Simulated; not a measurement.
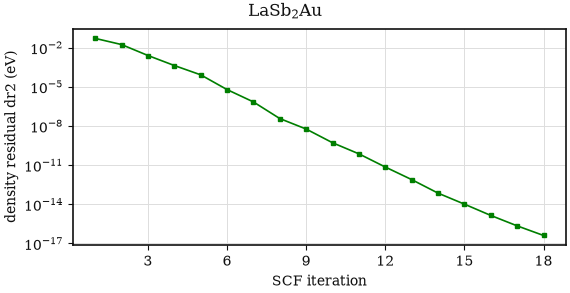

The plot shows the SCF iterations of a calculation: density residual dr2. The starting density is a sum of atomic densities corrected by a trained network.

LaSb$_{2}$Au (8 atoms in the cell), run with an electronic-structure code.

```
crystal:
  lattice:
    - [4.4819471962, 0.0, 0.0]
    - [0.0, 4.4819471962, 0.0]
    - [0.0, 0.0, 10.5941509891]
  atoms:
    - { symbol: La, position: [0.5, 0.0, 0.2475790398] }
    - { symbol: La, position: [0.0, 0.5, 0.7524209602] }
    - { symbol: Au, position: [0.0, 0.0, 0.5] }
    - { symbol: Au, position: [0.5, 0.5, 0.5] }
    - { symbol: Sb, position: [0.0, 0.0, 0.0] }
    - { symbol: Sb, position: [0.5, 0.5, 0.0] }
    - { symbol: Sb, position: [0.5, 0.0, 0.6716432757] }
    - { symbol: Sb, position: [0.0, 0.5, 0.3283567243] }
basis:
  ecutwfc: 420
kpoints:
  mp_grid: { grid: [8, 8, 4] }
hamiltonian:
  xc: pbe
scf:
  occupations: { method: gaussian, width: 0.05 }
  convergence: { dr2_threshold: 1.0e-16 }
  max_iter: 50
output:
  forces: true
  eigenvalues: true
  stress: true
```

Run as:
```bash
dft run input.yaml --threads 8 --pin off --max-ram 14336MiB --backend cpu --events-out ev --progress --plain --runs-dir out
```

Q: Was self-consistency reached?

A: It converged, after 18 iterations. The residual falls at every step. From the first spectrum the program read the system as a metal and chose the Kerker preconditioner.

Q: What is the residual at the start and at the end?

A: It starts near 0.05 and ends near 4 × 10⁻¹⁷ eV.

Q: Is anything amiss with this input?

A: The input holds an odd setting (a threshold meant to be out of reach), but it does no harm here.

Cost: the run behind this (8 atoms in its input) took 7.1 s of wall time on 8 threads of Intel Xeon Platinum 8375C (Ice Lake), with a peak memory of 1.3 GiB. The host was shared, and the program was a development build.
